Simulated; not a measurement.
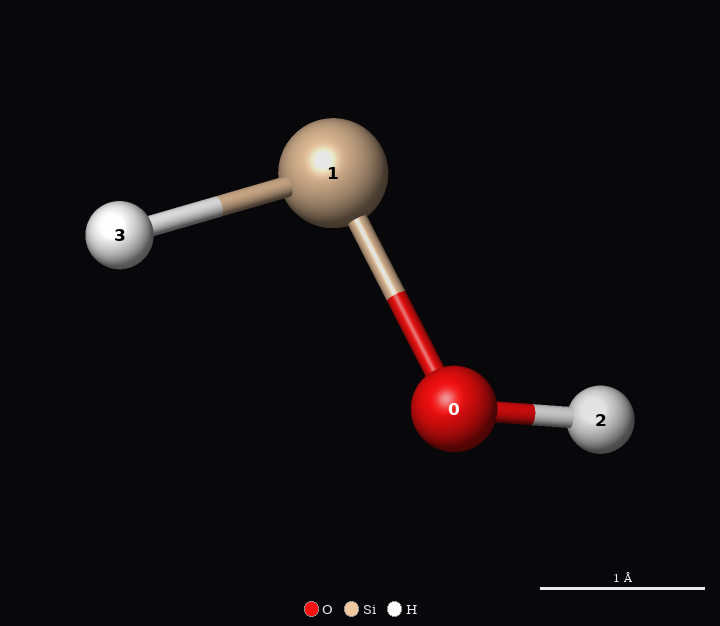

Starting geometry of the run. Atoms are numbered from 0, in the order of the input.

Input:

```yaml
crystal:
  periodic: [false, false, false]
  atoms:
    - {symbol: O, position_ang: [0.068429, -0.756938, 0.219738]}
    - {symbol: Si, position_ang: [0.235220, 0.867967, -0.060800]}
    - {symbol: H, position_ang: [0.735797, -1.125641, 0.804562]}
    - {symbol: H, position_ang: [-0.984046, 0.954412, -0.983801]}
basis:
  gaussian: {orbitals: "6-31G*"}
hamiltonian: {xc: {name: BLYP}, dispersion: d4}
md: {timestep: 1 fs, n_steps: 20, ensemble: nve, temperature: 500, initial_velocities: maxwell_boltzmann, seed: 591}
```

It was started with:

```sh
dft run in.yaml --threads 4 --pin off --events-out ev --progress --plain --max-ram 10444MiB
```

What the program printed (its end):

```
mean field -9955.59553095 eV, -365.8613876172 hartree, gradient 1.6e-5 eV, S^2 0.000000; 1 other end points of the search recorded, 0 dependent functions left out
the calculation of the forces begins
reference -9955.59576024 eV, -365.8613960435 hartree; 12, 12 occupied and 26, 26 virtual orbitals, 429 factors
md step    20: t =    20.00 fs  T =   408.4 K  F+E_penalty+E_count = -9955.69450185 eV  E_kin = 0.105570 eV  conserved = -9955.58893179 eV  (25 SCF iters, 3 dispersion substeps)
Total energy: -9955.69473114 eV, -365.8650331572 hartree
Atom 0 at     0.053418    -0.810229     0.234319 Å, force     0.119146     1.042087    -0.399190 eV/Å
Atom 1 at     0.241378     0.898442    -0.064028 Å, force    -0.708694    -0.968924    -0.388052 eV/Å
Atom 2 at     0.834185    -1.112321     0.737157 Å, force     0.110215    -0.163480     0.303843 eV/Å
Atom 3 at    -1.015738     0.937824    -1.057880 Å, force     0.479332     0.090316     0.483398 eV/Å
Dipole moment:     0.242866    -0.043316     0.150813 e Å
```

The calculation finished and met its thresholds.

Timing: the run behind this (4 atoms in its input) took 3.5 s on 4 threads of Arm Neoverse V2. The host was shared, so the time is rough. The program was a development build.
